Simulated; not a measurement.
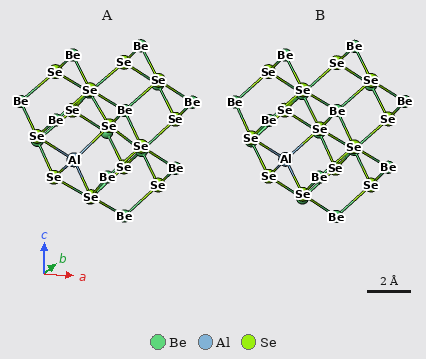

Two geometries of a defect cell of composition Be31AlSe32, drawn at one scale. One is the start of a relaxation, the other its converged end. A ball-and-stick model of the atoms within 5.0 Å of the atom that moves most (axes of the cell of the calculation (origin shifted)), seen slightly off an axis.

Theory: DFT, PBEsol, PAW, plane waves. (plane-wave cutoff 420 eV; k-point mesh 1 × 1 × 1; mesh shifted by (0.25, 0.25, 0.25); collinear spin; atoms relaxed in a fixed cell; force threshold 0.03 eV/Å; at most 80 steps)

Which one is relaxed?

Answer. Structure A is the relaxed one. The atoms of the start lie slightly off their symmetric places, so part of the fall in energy undoes that. Over 4 geometry steps the energy falls by 1.185 eV per cell of the calculation. Largest force component: 1.6 eV/Å at the start, 0.013 eV/Å at the end. The atom that moves furthest is a Se atom (0.19 Å roughly along [1 1 1]). By element the largest moves are Se 0.19 Å, Be 0.09 Å, Al 0.09 Å. The lattice vectors keep their values. Among the contacts that change: Al–Se 2.210 → 2.406 Å, Al–Se 2.209 → 2.360 Å, Al–Se 2.222 → 2.371 Å, Be–Se 2.279 → 2.205 Å. Among the angles between lasting bonds that change: Be–Se–Al 110.7° → 102.8°, Se–Be–Se 111.1° → 104.0°, Se–Be–Se 110.0° → 104.5°. Cost: 4.6 s on 1 × NVIDIA GB200 with 8 threads of Arm Neoverse-V2, peak memory 2 GiB.
